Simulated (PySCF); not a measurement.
# C5H11NOSi: NMR shielding calculation

System: C5H11NOSi, SMILES CC(=O)N1CCC[SiH2]1.
Method: GIAO PBE0/pcSseg-1 NMR shielding, non-relativistic, gas phase (PySCF 2.14.0).

The geometry comes from this level: GFN2-xTB. Figures and captions count atoms from 1; the log counts them from 0 in places.

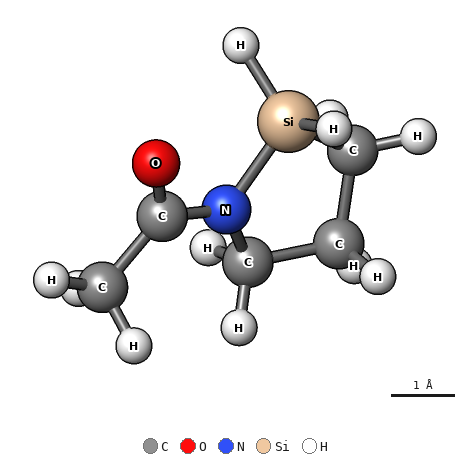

*The input geometry (ball-and-stick view, seen at a tilt).*

Bond lengths as drawn: C–C 1.51 to 1.53 Å, C–H 1.09 to 1.10 Å, C–N 1.34 to 1.44 Å, C–O 1.22 Å, C–Si 1.91 Å, H–Si 1.46 Å and N–Si 1.76 Å.

**The input**
```
{"job": {"kind": "nmr", "xc": "PBE0", "basis": "pcSseg-1"}, "charge": 0, "multiplicity": 1}
C      2.701696    -0.458615    -0.256420
C      1.652905     0.464832     0.305146
O      1.907172     1.458195     0.970262
N      0.359883     0.199551     0.074099
C     -0.214903    -0.898737    -0.661339
C     -1.649800    -0.484916    -0.994148
C     -2.222947     0.258866     0.214260
Si    -0.758099     1.309949     0.847666
H      2.688637    -0.416274    -1.344310
H      3.679971    -0.150892     0.101516
H      2.501269    -1.482635     0.052283
H     -0.211653    -1.804971    -0.041743
H      0.357402    -1.104290    -1.570718
H     -2.247677    -1.356124    -1.266359
H     -1.626670     0.192428    -1.849734
H     -3.102165     0.831405    -0.068641
H     -2.541350    -0.458000     0.971439
H     -0.611813     1.282596     2.295945
H     -0.671662     2.626885     0.228497
```

The first line tells a small driver script what to run in PySCF; the rest is the geometry in Å.

Run as:
```bash
OMP_NUM_THREADS=1 python <driver script> task.json out
```

**The program's output**
```
coarse grid: 16024 points
cycle   1  E = -615.9093211672  dE =  1.178e+00  |g| = 8.547e-01  |ddm| = 3.884e+00
cycle   2  E = -615.4768996407  dE =  4.324e-01  |g| = 1.700e+00  |ddm| = 2.331e+00
cycle   3  E = -616.0440141856  dE = -5.671e-01  |g| = 2.590e-01  |ddm| = 1.817e+00
cycle   4  E = -616.0575223640  dE = -1.351e-02  |g| = 8.582e-02  |ddm| = 2.630e-01
cycle   5  E = -616.0589613540  dE = -1.439e-03  |g| = 2.536e-02  |ddm| = 7.664e-02
cycle   6  E = -616.0590985618  dE = -1.372e-04  |g| = 5.740e-03  |ddm| = 2.129e-02
cycle   7  E = -616.0591053862  dE = -6.824e-06  |g| = 1.323e-03  |ddm| = 4.767e-03
final grid: 149264 points
cycle   8  E = -616.1151696819  dE = -2.567e-05  |g| = 1.380e-02  |ddm| = 2.851e-02
cycle   9  E = -616.1150703118  dE =  9.937e-05  |g| = 2.631e-02  |ddm| = 3.019e-02
cycle  10  E = -616.1152081619  dE = -1.379e-04  |g| = 3.024e-03  |ddm| = 2.135e-02
cycle  11  E = -616.1152100928  dE = -1.931e-06  |g| = 2.777e-04  |ddm| = 2.339e-03
cycle  12  E = -616.1152101094  dE = -1.660e-08  |g| = 1.092e-04  |ddm| = 4.103e-04
cycle  13  E = -616.1152101122  dE = -2.765e-09  |g| = 2.979e-05  |ddm| = 1.348e-04
cycle  14  E = -616.1152101124  dE = -2.183e-10  |g| = 4.035e-06  |ddm| = 3.393e-05
```

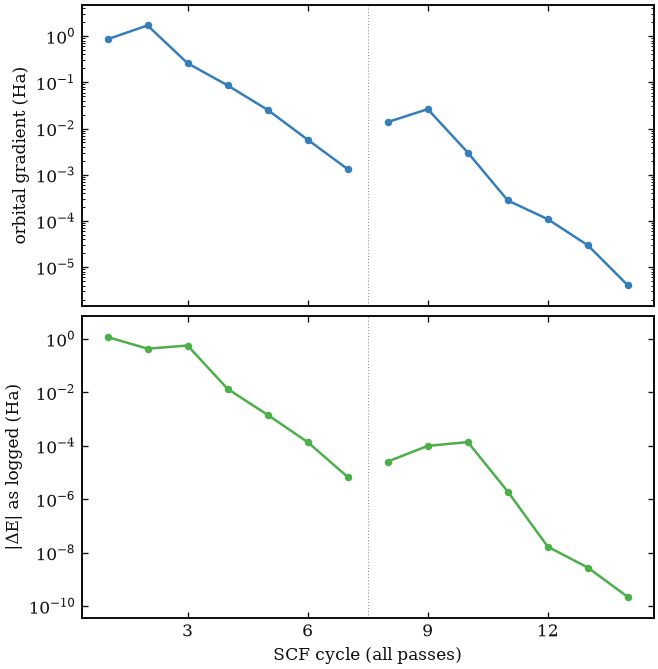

*Convergence of the self-consistent field: orbital gradient and size of the energy change against the SCF cycle. The dotted line marks the change from a coarse to the final integration grid.*

The first 7 cycles use a coarse grid, the final grid takes over at cycle 8, and the field converges after 14 cycles in all.

```
converged SCF energy = -616.1152101124

GIAO shielding tensors (ppm)
atom      isotropic    diamagn.    paramagn.     s11        s22        s33       span
  0 C      164.438     250.881     -86.443    148.210    155.720    189.385     41.175
  1 C        9.218     247.206    -237.988    -65.068     -3.891     96.612    161.680
  2 O     -120.045     402.142    -522.187   -373.447   -212.622    225.935    599.382
  3 N      129.432     335.409    -205.977     27.281    121.205    239.811    212.530
  4 C      139.540     245.382    -105.843    118.677    139.588    160.354     41.677
  5 C      155.953     249.568     -93.614    131.869    164.250    171.741     39.872
  6 C      176.886     254.876     -77.990    165.614    173.543    191.502     25.888
  7 Si     379.206     881.967    -502.761    342.729    381.617    413.272     70.543
  8 H       29.598      29.637      -0.039     25.633     29.125     34.036      8.403
  9 H       29.619      27.032       2.587     25.371     27.850     35.637     10.266
 10 H       29.734      30.176      -0.442     25.605     29.744     33.855      8.250
 11 H       28.634      32.014      -3.380     24.020     27.273     34.608     10.588
 12 H       28.494      32.132      -3.638     23.742     28.511     33.231      9.489
 13 H       29.564      30.130      -0.566     24.113     27.562     37.016     12.902
 14 H       29.789      31.781      -1.992     24.993     28.386     35.988     10.995
 15 H       30.911      30.069       0.842     26.320     27.816     38.595     12.275
 16 H       30.961      31.715      -0.755     26.526     28.178     38.179     11.653
 17 H       26.818      30.574      -3.756     23.242     24.696     32.517      9.275
 18 H       26.787      30.654      -3.866     23.144     24.559     32.659      9.514
```

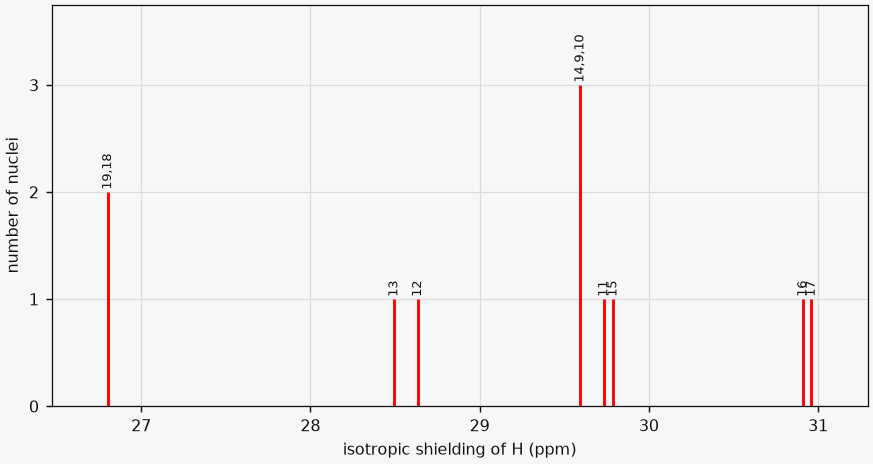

*Isotropic shieldings of the hydrogen nuclei in this fixed geometry, labelled by atom number; shielding grows to the right, so chemical shift grows to the left.*

The least shielded is H19 (26.8 ppm), the most shielded H17 (31.0 ppm).

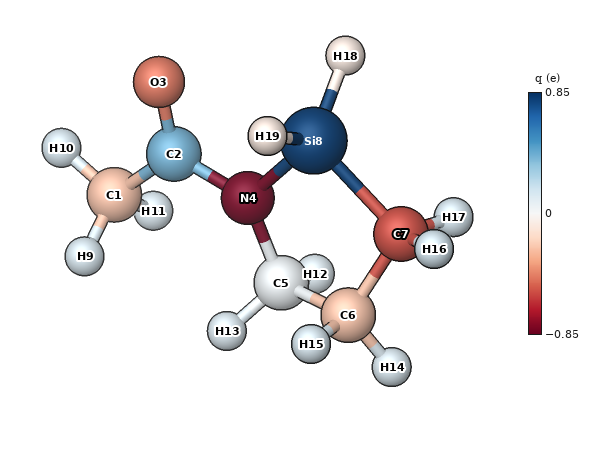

*Mulliken charges, as the colour of each atom (ball-and-stick view, seen at a tilt; atoms are numbered from 1 in the order of the input; Mulliken charges depend strongly on the basis).*

By element: C −0.55 to +0.42, O −0.46, N −0.81, Si +0.80 and H −0.08 to +0.15 e.

**Results in brief**

- outcome: converged
- total energy: −616.115210 hartree
- HOMO: −7.19 eV
- LUMO: 0.58 eV
- dipole moment: 3.80 D
- isotropic shielding, C: 9.2 to 176.9 ppm
- isotropic shielding, O: −120.0 ppm
- isotropic shielding, N: 129.4 ppm
- isotropic shielding, Si: 379.2 ppm
- isotropic shielding, H: 26.8 to 31.0 ppm
- hardware: 1 CPU thread, shared host
- wall time: 46 s
- peak memory: 0.88 GiB

Hardware used: one thread of Intel Xeon Platinum 8259CL. The machine was shared with other jobs.
